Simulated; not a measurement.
# Glassy 67SiO2-33BaO (mol %) (131 atoms): cost and accuracy of settings, part 2 of 2

Aim: see how far forces, energy, pressure and gap of glassy 67SiO2-33BaO (mol %) (131 atoms) move when the settings change, and what each change costs.

Kohn-Sham DFT, PBE, PAW (set soft_2), plane waves.

The cell: 33 Si, 16 Ba and 82 O. The quench rate of 50 K/ps far exceeds what a furnace or splat quench reaches. The network of bonds at the start is that of the classical potential that made the cell. The Brillouin zone is sampled at Γ only, in a cell whose shortest periodic width is 13 Å. No spin–orbit coupling is included.

So far. Step 4 (Functional HSE06): The refusal is over memory: the job needs 11.67 GiB where 8.00 GiB were allowed. Step 5 (Functional r2SCAN (500 eV)): Forces differ from the reference by 164 meV/Å r.m.s., 17 % of their size; the pressure by -3.7 GPa and the gap by +0.48 eV. It took 71 s and 10 cycles; the reference's time can't be set against it, since the two runs asked for unlike analyses.

## (6) Functional LDA

LDA has no gradient correction and tends to overbind.

This step: Kohn-Sham DFT, LDA, PAW (set soft_2), plane waves.

input.yaml reads:

```yaml
crystal:
  lattice:
    - [12.71338, 0.0, 0.0]
    - [0.0, 12.71338, 0.0]
    - [0.0, 0.0, 12.71338]
  atoms:
    [... the 131 atom lines of step 2 ...]
kpoints:
  mp_grid: { grid: [1, 1, 1] }
hamiltonian:
  xc: lda
scf:
  occupations: { method: gaussian, width: 0.05 }
output:
  forces: true
  stress: true
  populations: true
  dos:
    method: { smearing: { sigma: 0.08 } }
    de: 0.1
    projected: { site_lists: { Ba: [Ba], O: [O], Si: [Si] } }
  eigenvalues: true
```

Run with:

```console
$ dft run input.yaml --threads 4 --pin off --max-ram 8192MiB --backend cpu --events-out ev --progress --plain --runs-dir out
```

Numbers of over 12 decimals in the logs are rounded to 6 here.

Log:

```text
[...]
Crystal: 131 atoms, lattice volume = 2054.864 Å³
Basis set: ecut = 420 eV, 40243 PW (Γ)
Bands: 523, of which v1, the nominal top of the filled ones, is band 392 counted from 1 (391 counted from 0)
Symmetry: 1 space group operations
[...]
k-points: 1
[...]
SCF iter   1: F=—  HF=-158255.551289 eV  |F-HF|=—  |Δ(HF+E_count)|=         —  Δρ=1.27e-2  dr2=3.14e0  ethr=1.77e-3  ⟨swp⟩=6.0  Hψ=2460  notcnv=0  defer=109
[...]
SCF iter   9: F=—  HF=-158254.670377 eV  |F-HF|=—  |Δ(HF+E_count)|=   4.88e-7  Δρ=5.32e-6  dr2=5.52e-7  ethr=3.16e-10  ⟨swp⟩=2.0  Hψ=773  notcnv=0  defer=124
SCF iter  10: F=-158254.670378 eV  HF=-158254.670378 eV  |F-HF|=1.45e-8  |Δ(HF+E_count)|=   5.88e-8  Δρ=1.24e-6  dr2=5.05e-8  ethr=1.28e-11  ⟨swp⟩=19.0  Hψ=3952  notcnv=0
SCF 1 converged in 10 iterations: F = -158254.670378 eV  dr2 = 5.05e-8
[...]
SCF converged after 10 iterations
Free energy (F): -158254.670378 eV
[...]
Internal energy: -158254.670378 eV  (E = F + TS)
E sigma→0 (E₀):  -158254.670378 eV
Fermi energy:    6.407532 eV
[...]
Σ components = -158254.670378   (vs F -158254.670378, Δ=0.00e0)
--- Forces (eV/Å), atoms counted from 1 ---
  atom   1  Si    -0.49825121    -1.77391134    -0.89286122
  atom   2  Si    -0.37176824    -0.35204288    -0.35824922
  atom   3  Si     0.73720217     0.24942558     1.03886551
  atom   4  Si     0.59355544     0.55752618    -1.52141688
[...]
atom 131  O     -0.08890314     0.70679489     0.49711584
  max |Σ_I F_I| component: 6.74e-5 eV/Å
--- Stress (GPa, compression-positive) ---
        0.255692      -0.943586       0.077341
       -0.943586      -4.449252      -0.059059
        0.077341      -0.059059      -1.740620
  P = ⅓ Tr σ = -1.9781 GPa (-19.781 kbar)
--- Band table (eV) ---
[...]
--- Löwdin populations: 131 sites ---
  site symbol       q [e]
     0     Si      2.2754
     1     Si      2.4066
     2     Si      2.3817
[...]
130      O      6.7941
  spilling = 0.014943 (of n_electrons = 784.000000)
```

Wall time 34 s (4 threads of AMD EPYC 9B14 (Zen 4), shared host); peak memory 2.9 GiB; 2.1 min of CPU time.

Forces differ from the reference by 176 meV/Å r.m.s., 18 % of their size; the pressure by -6.4 GPa and the gap by -0.18 eV.

## (7) Functional PBEsol

PBEsol restores the gradient expansion of exchange for slowly varying densities and usually gives shorter bonds in solids than PBE.

This step: Kohn-Sham DFT, PBEsol, PAW (set soft_2), plane waves.

input.yaml, as its differences from that of step 6:

```diff
@@ -10,3 +10,3 @@
 hamiltonian:
-  xc: lda
+  xc: pbesol
 scf:
```

Log:

```text
[...]
Crystal: 131 atoms, lattice volume = 2054.864 Å³
Basis set: ecut = 420 eV, 40243 PW (Γ), exchange–correlation on 180×180×180 points (8 copies of the dense FFT grid, shifted against one another)
Bands: 523, of which v1, the nominal top of the filled ones, is band 392 counted from 1 (391 counted from 0)
Symmetry: 1 space group operations
[...]
k-points: 1
[...]
SCF iter   1: F=—  HF=-160460.553780 eV  |F-HF|=—  |Δ(HF+E_count)|=         —  Δρ=1.12e-2  dr2=2.09e0  ethr=1.77e-3  ⟨swp⟩=6.0  Hψ=2478  notcnv=0  defer=104
[...]
SCF iter   9: F=—  HF=-160459.993366 eV  |F-HF|=—  |Δ(HF+E_count)|=   9.84e-7  Δρ=3.62e-6  dr2=2.56e-7  ethr=2.45e-10  ⟨swp⟩=2.0  Hψ=774  notcnv=0  defer=124
SCF iter  10: F=-160459.993367 eV  HF=-160459.993367 eV  |F-HF|=4.81e-8  |Δ(HF+E_count)|=   2.62e-7  Δρ=1.07e-6  dr2=3.37e-8  ethr=1.28e-11  ⟨swp⟩=20.0  Hψ=3851  notcnv=0
SCF 1 converged in 10 iterations: F = -160459.993367 eV  dr2 = 3.37e-8
[...]
SCF converged after 10 iterations
Free energy (F): -160459.993367 eV
[...]
Internal energy: -160459.993367 eV  (E = F + TS)
E sigma→0 (E₀):  -160459.993367 eV
Fermi energy:    6.729983 eV
[...]
Σ components = -160459.993367   (vs F -160459.993367, Δ=0.00e0)
--- Forces (eV/Å), atoms counted from 1 ---
  atom   1  Si    -0.54380967    -1.78374299    -0.91051990
  atom   2  Si    -0.35909311    -0.38085231    -0.33271322
  atom   3  Si     0.77992606     0.25444195     1.07696788
  atom   4  Si     0.59806312     0.58838230    -1.56032606
[...]
atom 131  O     -0.10182795     0.84567519     0.75886811
  max |Σ_I F_I| component: 4.54e-5 eV/Å
--- Stress (GPa, compression-positive) ---
        3.847883      -0.902582       0.071220
       -0.902581      -0.783969      -0.067991
        0.071219      -0.067990       1.881786
  P = ⅓ Tr σ = 1.6486 GPa (16.486 kbar)
--- Band table (eV) ---
[...]
--- Löwdin populations: 131 sites ---
  site symbol       q [e]
     0     Si      2.2558
     1     Si      2.3899
     2     Si      2.3644
[...]
130      O      6.8041
  spilling = 0.014818 (of n_electrons = 784.000000)
```

Wall time 32 s (4 threads); peak memory 3.1 GiB; 2 min of CPU time.

Forces differ from the reference by 54 meV/Å r.m.s., 5.5 % of their size; the pressure by -2.8 GPa and the gap by -0.076 eV.

Runs without a result: functional HSE06 (refused); functional HSE06 (refused).

## (8) All settings compared

Differences are against the plane-wave reference (Kohn-Sham DFT, PBE, PAW (set soft_2), plane waves), whose r.m.s. force component is 0.971 eV/Å. Times are for 4 threads of AMD EPYC 9B14 (Zen 4), shared host. The reference's time includes grids, which some other runs skip.

```tsv
run	Δ force, r.m.s. (meV/Å)	share of r.m.s. force (%)	Δ pressure (GPa)	Δ gap (eV)	cycles	time	host memory (GiB)
reference	-	-	-	-	9	36 s	3.1
functional r2SCAN (500 eV)	164	16.9	-3.74	0.485	10	71 s	6.0
functional LDA	176	18.1	-6.42	-0.178	10	34 s	2.9
functional PBEsol	53.6	5.52	-2.79	-0.0756	10	32 s	3.1
```

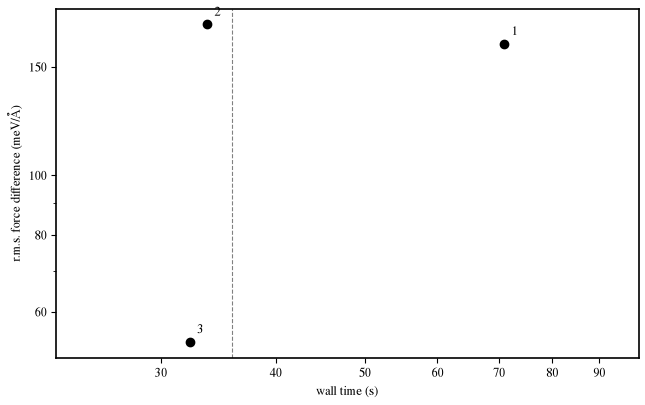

Force difference from the reference against wall time; the dashed line marks the reference's time. Points: 1 functional r2SCAN (500 eV); 2 functional LDA; 3 functional PBEsol.

## (9) What the reference run shows

The comparisons rest on this run, so its electronic structure is set out here.

Neighbours are counted within 2.08 Å (O-Si), 3.33 Å (O-Ba).

Length of the force by element and coordination:

```tsv
element	coordination	atoms	mean length of the force (eV/Å)	spread	least	most
Ba	all	16	0.877	0.303	0.409	1.48
Ba	5	3	1.14	0.301	0.746	1.48
Ba	6	5	0.979	0.261	0.744	1.33
Ba	7	4	0.669	0.190	0.409	0.872
Ba	8	2	0.557	0.143	0.414	0.7
Ba	9	2	0.966	0.0949	0.871	1.06
O	all	82	1.68	0.800	0.481	3.41
O	2	29	1.13	0.580	0.481	2.74
O	3	33	1.93	0.767	0.655	3.41
O	4	18	2.02	0.716	0.492	3.11
O	5	2	2.28	0.445	1.84	2.73
Si	all	33	1.41	0.506	0.436	2.50
```

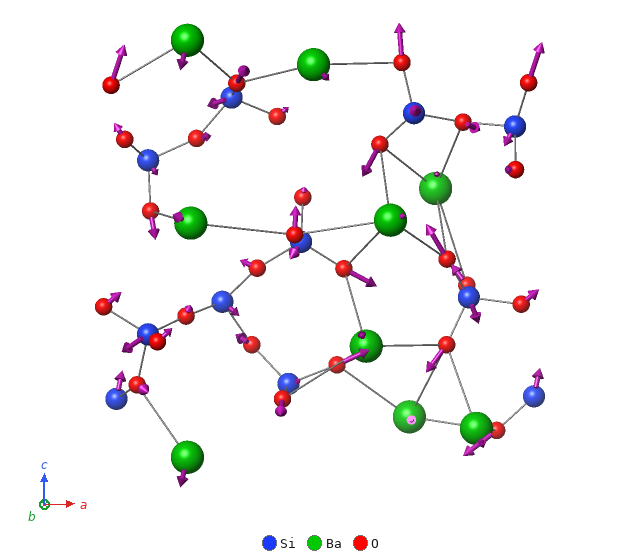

Forces as arrows; the longest in the cell is 3.41 eV/Å. Drawn is a slice 4 Å thick, seen along the normal of the ac plane.

Löwdin charges by element and coordination (they lack the spilled electrons, 0.087 e an atom on average):

```tsv
element	coordination	atoms	mean charge (e)	spread	least	most
Ba	all	16	1.83	0.0207	1.79	1.86
Ba	5	3	1.83	0.0211	1.82	1.86
Ba	6	5	1.82	0.015	1.79	1.83
Ba	7	4	1.82	0.0197	1.80	1.84
Ba	8	2	1.84	0.0037	1.84	1.85
Ba	9	2	1.85	0.0127	1.84	1.86
O	all	82	-0.900	0.102	-1.08	-0.782
O	2	29	-0.824	0.0525	-0.984	-0.782
O	3	33	-0.916	0.0938	-1.05	-0.809
O	4	18	-0.972	0.092	-1.07	-0.826
O	5	2	-1.07	0.0128	-1.08	-1.05
Si	all	33	1.69	0.0567	1.58	1.79
```

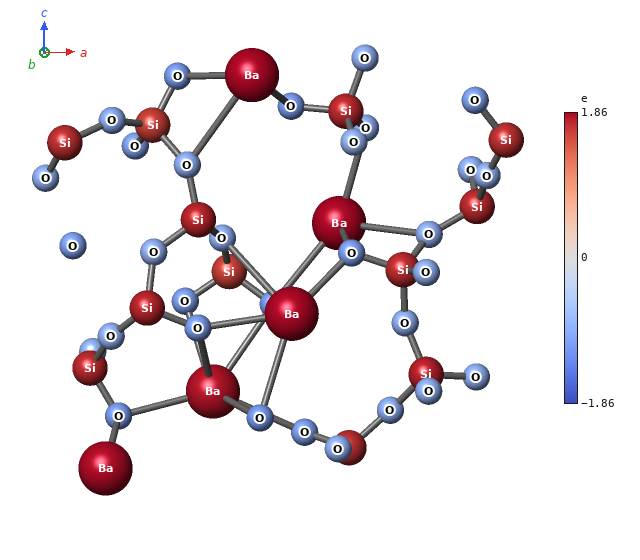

Atoms coloured by Löwdin charge. Drawn is a slice 4 Å thick, seen along the normal of the ac plane. Bonds to atoms that aren't drawn are left out.

Density of states as counts of states in windows of 1 eV (from the Fermi level), total and the larger projections:

```tsv
from (eV)	to (eV)	total	O p	Si p	Ba p
-14	-13	64.4	1.8	0.3	61.4
-13	-12	31.5	4.0	0.4	25.4
-12	-11	12.8	8.5	0.8	0.3
-11	-10	16.8	11.6	1.6	0.1
-10	-9	26.7	19.6	3.9	0.1
-9	-8	34.1	26.3	6.4	0.1
-8	-7	7.4	5.8	1.2	0.0
-7	-6	66.9	54.9	5.9	0.4
-6	-5	82.3	72.0	4.3	0.5
-5	-4	87.7	80.2	2.6	0.6
-4	-3	85.3	79.2	1.9	0.6
-3	-2	55.7	52.5	1.0	0.4
-2	-1	11.7	11.0	0.3	0.0
-1	1	0.0	0.0	0.0	0.0
1	2	6.1	0.2	0.1	0.0
2	3	23.5	0.8	1.2	0.1
3	4	49.3	2.0	4.9	0.1
4	5	61.0	2.7	7.7	0.1
```

The curve was stored every 0.10 eV, coarse against its broadening of 0.08 eV, so these counts are rough.

Between -26 and -14 eV lie 169 more states.

The stored curve holds about 752 of the 784 electrons; the rest, give or take the few that broadening carries across the Fermi level, lie in deeper levels below its range.

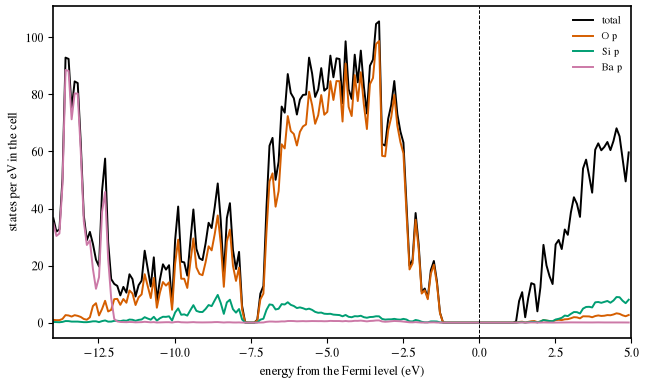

Total and projected density of states, with the broadening of the input.

The levels nearest the highest filled one (over half full), pooled over k-points and spins:

```tsv
level less the highest filled one (eV)	occupation
-0.651	2
-0.557	2
-0.371	2
-0.174	2
-0.124	2
0	2
2.77	0
3.06	0
3.20	0
3.47	0
3.49	0
3.60	0
```

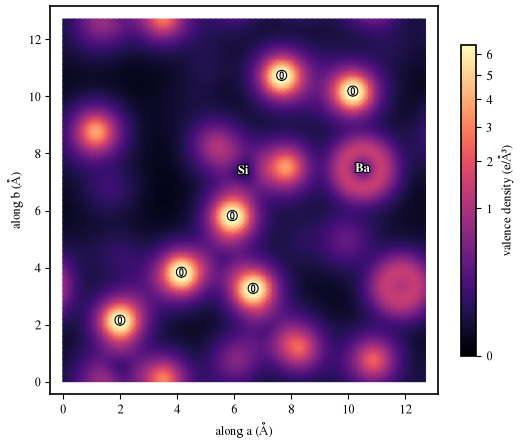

Valence density in the ab plane at fractional z = 0.376, with atoms of Si and Ba and O within 0.2 Å of it. It is the smooth field of the valence electrons, not physical close to the nuclei. The map starts off the cell's origin, so that atoms lie inside it. The colour scale is stretched toward low values.

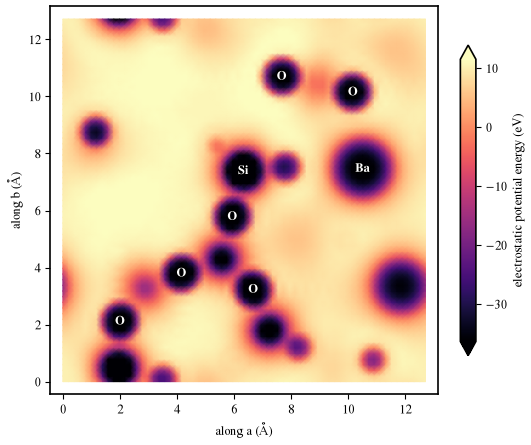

Electrostatic potential energy in the ab plane at fractional z = 0.376, with atoms of Si and Ba and O within 0.2 Å of it. With pseudopotentials it is smooth inside the atoms' cores, unlike the true potential. The map starts off the cell's origin, so that atoms lie inside it.

Mean Löwdin charges: Ba +1.83, O -0.90, Si +1.69 e (they miss 1.4 % of the electrons, so they add up to more than the cell's charge).

## (10) Distances and neighbours

These statistics describe the geometry on which the runs were made.

Density 3.58 g/cm³, 15.69 Å³ an atom.

g(r), total and by pair (bins of 0.2 Å):

```tsv
r (Å)	total	O-O	O-Si	O-Ba	Si-Si	Si-Ba	Ba-Ba
1.50	1.99	0.00	6.30	0.00	0.00	0.00	0.00
1.70	2.88	0.00	9.15	0.00	0.00	0.00	0.00
1.90	0.00	0.00	0.00	0.00	0.00	0.00	0.00
2.10	0.00	0.00	0.00	0.00	0.00	0.00	0.00
2.30	0.00	0.00	0.00	0.00	0.00	0.00	0.00
2.50	1.19	2.96	0.00	0.19	0.00	0.00	0.00
2.70	2.04	4.01	0.00	3.05	0.00	0.00	0.00
2.90	0.51	0.17	0.00	2.70	0.51	0.00	0.00
3.10	0.83	0.53	0.18	1.62	4.98	0.00	0.00
3.30	0.77	0.76	0.55	0.69	2.16	0.84	0.00
3.50	0.88	0.58	1.06	0.87	0.00	2.98	0.00
3.70	0.99	0.75	1.15	0.91	0.22	2.84	0.96
3.90	1.19	0.83	1.77	0.54	0.49	2.24	3.76
4.10	1.33	0.67	2.15	1.14	0.53	2.40	2.67
4.30	1.02	0.90	1.48	0.73	0.49	0.59	1.03
4.50	0.86	0.85	0.83	0.89	0.75	0.83	1.90
4.70	0.99	1.35	0.53	1.04	1.03	0.76	1.46
4.90	1.17	1.42	0.88	1.25	1.63	0.65	0.79
5.10	1.07	1.48	0.54	1.27	1.33	0.59	0.00
5.30	0.96	0.87	0.89	1.47	0.96	0.71	0.69
5.50	0.88	0.82	0.85	0.83	1.89	0.56	0.41
5.70	0.86	0.97	0.81	0.69	0.92	0.77	0.97
5.90	1.00	1.01	1.14	0.86	0.87	0.80	0.55
6.10	0.92	0.77	1.15	0.90	0.72	1.08	0.51
6.30	1.04	0.93	1.28	0.94	0.68	1.21	0.32
```

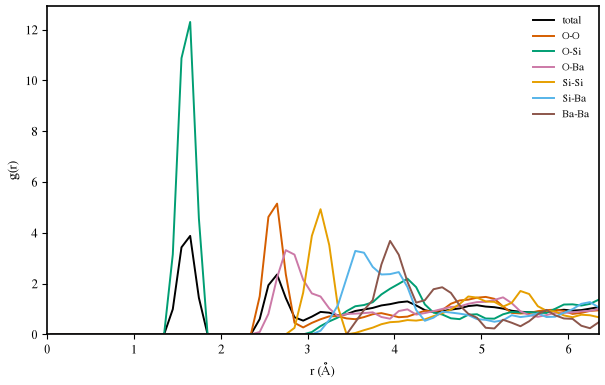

Pair distribution functions, lightly smoothed.

Bonds by pair of elements; cutoffs follow the first minimum of g(r), held within bounds set by covalent radii, and pairs that aren't listed don't count as bonded:

```tsv
pair A-B	cutoff (Å)	bonds	mean length (Å)	spread (Å)	shortest (Å)	B about A	A about B
O-Si	2.08	132	1.61	0.036	1.53	1.61	4
O-Ba	3.33	107	2.90	0.191	2.60	1.30	6.69
```

How many atoms have how many bonded neighbours:

```tsv
element	mean	2	3	4	5	6	7	8	9
Ba	6.69	0	0	0	3	5	4	2	2
O	2.92	29	33	18	2	0	0	0	0
Si	4	0	0	33	0	0	0	0	0
```

Bond angles (no mean is given where the spread exceeds 20°):

```tsv
angle	count	mean (°)	spread (°)
O-Si-O	198	109	4.6
Ba-O-Si	137	109	17.8
Ba-O-Ba	69	-	-
Si-O-Si	50	153	13.9
```

Oxygen atoms by the number of network formers (Si, P, Ge, B, Al, As, Ga) bound to them:

```tsv
network formers bound to O	O atoms	per cent
0	0	0
1	32	39
2	50	61
```

Network units: each former by its oxygen neighbours and how many of them bridge to another former:

```tsv
former	O neighbours	bridging O	atoms
Si	4	2	8
Si	4	3	16
Si	4	4	9
```

Bond length by coordination (bonds to H left out):

```tsv
element	coordination	atoms	mean bond length (Å)
Ba	5	3	2.81
Ba	6	5	2.86
Ba	7	4	2.94
Ba	8	2	2.92
Ba	9	2	2.97
O	2	29	1.67
O	3	33	2.22
O	4	18	2.5
O	5	2	2.64
```

Rings of the network by King's shortest-path rule, up to 12 atoms, one path for each pair of neighbours; H, halogens, alkali and alkaline-earth atoms are left out, and the last column divides by all other atoms, bonded or not:

```tsv
ring size (atoms)	rings	per network atom
8	2	0.017
10	3	0.026
12	3	0.026
```

For some of the pairs, g(r) has its first main peak near 2.6 Å (O-O), 1.6 Å (O-Si), 2.8 Å (O-Ba), 3.1 Å (Si-Si), 3.6 Å (Si-Ba) and 4.0 Å (Ba-Ba). By these cutoffs 31 % of Ba atoms have 6, 40 % of O atoms have 3 and all Si atoms have 4 bonded neighbours. The O-Si-O angle averages 109° with a spread of 5°. 61 % of the oxygens bridge two formers (Si) and 39 % are non-bridging. The commonest Si unit has 4 oxygens, 3 of them shared with other formers (16 of 33 atoms). Rings of 10 and 12 atoms are the most common (38 % each of those counted); sizes run from 8 to 12, where the search stops.

Local excerpt of 9 atoms (numbers count through the whole input) about O92, picked at random; x, y, z are measured from there.

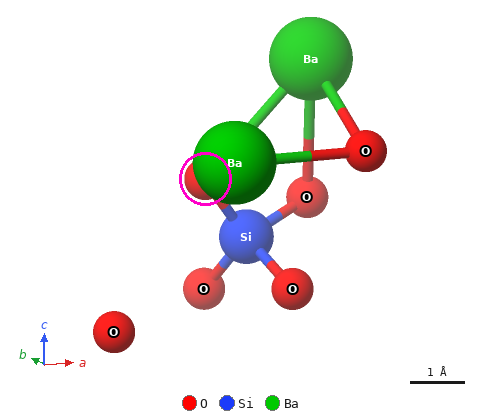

The atoms of the table, within 3.5 Å (arrows a, b, c point along x, y, z); some may hide others; the central atom is ringed.

```tsv
atom	x	y	z	distance (Å)	bonds	Löwdin charge (e)	Fx	Fy	Fz (eV/Å)
O92	0.00	0.00	0.00	0.00	3	-0.98	-1.02	-1.07	2.32
Si10	0.92	0.34	-1.18	1.53	4	1.68	0.54	1.11	-1.25
O77	2.33	0.98	-0.60	2.60	3	-0.87	0.43	-1.09	0.96
O99	1.35	-1.07	-1.98	2.62	3	-0.83	1.05	-0.36	0.28
O88	0.44	1.37	-2.29	2.71	2	-0.81	-0.56	0.02	-0.35
Ba39	-0.31	-2.65	0.71	2.76	6	1.83	0.23	0.64	0.40
Ba38	2.06	-0.02	2.16	2.99	6	1.83	-0.76	-1.01	-0.08
O130	2.37	-2.33	0.75	3.40	4	-1.07	-1.00	1.21	-1.17
O120	-2.11	-0.97	-2.63	3.51	2	-0.82	0.99	0.33	0.60
```

The column of bonds counts only the pairs O-Si within 2.08 Å, O-Ba within 3.33 Å; other neighbours, such as metal atoms beside each other in a compound, aren't counted, and periodic images can show an atom twice.

## (11) What came out

```
free energy per atom                             : -1243.2221 eV/atom
pressure                                         : 4.441 GPa
r.m.s. force component                           : 0.9708 eV/Å
gap (highest filled to lowest empty level) : 2.766 eV
wall time of the 4 DFT runs                      : 2.9 min
```

Changes of model move the forces as follows: functional PBEsol (5.5 %), functional r2SCAN (500 eV) (17 %) and functional LDA (18 %). No finished run tests a higher cutoff or a denser k-mesh on its own, so convergence there is open.

Between filled and empty levels lie 2.77 eV (at Γ alone); a semilocal functional tends to put such gaps too low. In a disordered cell it changes from sample to sample, and tail or defect levels can set it. Counting bonds as in the table, 31 % of Ba atoms have 6, 40 % of O atoms have 3 and all Si atoms have 4 bonded neighbours. 61 % of the oxygens bridge two formers (Si) and 39 % are non-bridging.

**Limits.** The geometry was minimised with a classical potential after classical dynamics and isn't relaxed at this level: its force components are 0.97 eV/Å r.m.s. The stress is far from hydrostatic: its diagonal is 6.6, 2.1, 4.6 GPa, compression counted positive. The pressure of 4.4 GPa belongs to a cell and atoms that aren't relaxed at this level.

[Logs are printed without paths, hosts, clocks, repeated set-up lines and the standing remarks that a program may print on its own settings, such as how far it seeks lower states.]

[Hosts, paths, dates, database ids (printed as entryN), source tags and the programs' standing remarks are cut or masked in the printed files.]
